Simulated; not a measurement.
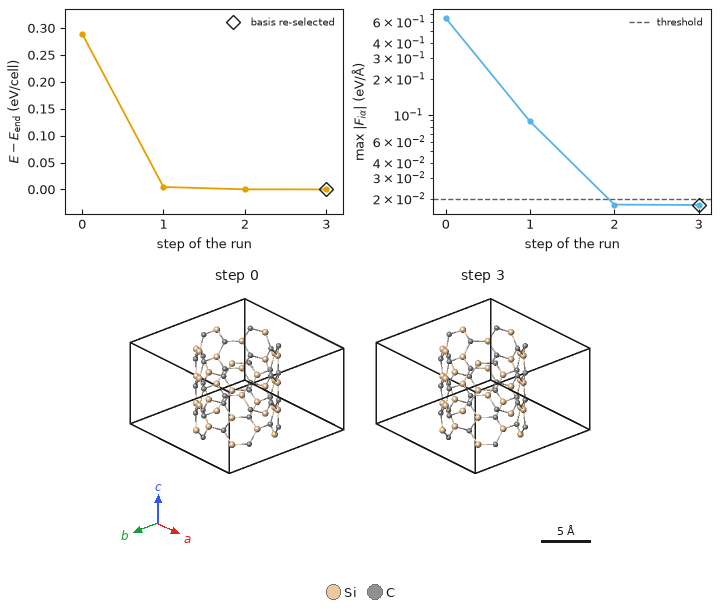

First and last geometry of a relaxation of a wire of composition SiC, with the history of the run. The picture is a ball-and-stick view of the 3 repeat of the cell, with the vacuum cut short, seen from a free direction.

Case: (5,5) tube.

These are results of an electronic-structure code, DFT PBE, scalar-relativistic, plane waves, PAW, not measurements.

Input
```yaml
crystal:
  lattice:
    - [16.8, 0.0, 0.0]
    - [0.0, 17.3, 0.0]
    - [0.0, 0.0, 3.0965991757]
  atoms:
    - { symbol: Si, position: [0.7485025614, 0.5512942358, 0.5] }
    - { symbol: Si, position: [0.6699954786, 0.6833424845, 1.0] }
    - { symbol: Si, position: [0.526555901, 0.7453601356, 0.5] }
    - { symbol: Si, position: [0.3729728718, 0.7136585544, 1.0] }
    - { symbol: Si, position: [0.2679098881, 0.6003466675, 0.5] }
    - { symbol: Si, position: [0.2514974386, 0.4487057642, 1.0] }
    - { symbol: Si, position: [0.3300045214, 0.3166575155, 0.5] }
    - { symbol: Si, position: [0.473444099, 0.2546398644, 1.0] }
    - { symbol: Si, position: [0.6270271282, 0.2863414456, 0.5] }
    - { symbol: Si, position: [0.7320901119, 0.3996533325, 0.0] }
    - { symbol: C, position: [0.7320901119, 0.6003466675, 0.0] }
    - { symbol: C, position: [0.6270271282, 0.7136585544, 0.5] }
    - { symbol: C, position: [0.473444099, 0.7453601356, 1.0] }
    - { symbol: C, position: [0.3300045214, 0.6833424845, 0.5] }
    - { symbol: C, position: [0.2514974386, 0.5512942358, 1.0] }
    - { symbol: C, position: [0.2679098881, 0.3996533325, 0.5] }
    - { symbol: C, position: [0.3729728718, 0.2863414456, 1.0] }
    - { symbol: C, position: [0.526555901, 0.2546398644, 0.5] }
    - { symbol: C, position: [0.6699954786, 0.3166575155, 1.0] }
    - { symbol: C, position: [0.7485025614, 0.4487057642, 0.5] }
basis:
  ecutwfc: 420
kpoints:
  mp_grid: { grid: [1, 1, 15] }
hamiltonian:
  xc: pbe
scf:
  occupations: { method: gaussian, width: 0.05 }
output:
  forces: true
  stress: true
  eigenvalues: true
  populations: true
  write_density: true
  write_potential: true
  elf: true
  volumetric_format: npy
relax:
  adjacent_minimum: "off"
  f_tol: 0.02
  max_steps: 45
  cell: { fix: [a, b, alpha, beta, gamma], stress_tol: 0.03 }
```

Launched with:
```bash
dft run input.yaml --threads 4 --pin off --max-ram 11264MiB --backend cpu --events-out ev --progress --plain --runs-dir out
```

Question: Did the run converge, and what did it change?

Answer: It converged. After 2 accepted moves (3 points after the start) the energy has fallen by 0.290 eV per cell of the calculation. The largest force component goes from 0.64 to 0.018 eV/Å. The SCF was repeated once at an unchanged geometry on a basis and grid sized afresh for the cell, which shifted the energy by 0.1 meV per cell of the calculation at most. The largest moves relative to the centre of the atoms, 0.070 Å, are those of 10 atoms (C11, C12, C13, C14 and others). By element the largest moves are C 0.070 Å, Si 0.029 Å. Along the periodic axis the drawn cell goes c 9.290 → 9.294 Å (0.0 %). Near-neighbour distances that change, for instance: Si10–C19 1.775 → 1.787 Å, Si10–C20 1.787 → 1.792 Å.

```
step  E − E(0), meV/atom  largest force component, eV/Å                      note
   0                0.00                         0.6447                          
   1              -14.26                         0.0883                          
   2              -14.48                         0.0178                          
   3              -14.48                         0.0177  same geometry, new basis
```

Time and hardware: a run of the PBE cell relaxation behind this (20 atoms in its input) took 2.2 min of wall time on 4 threads of Intel Xeon at 2.5 GHz (Skylake/Cascade Lake), with a peak memory of 2 GiB. The host was shared with other jobs. The program was a development build.
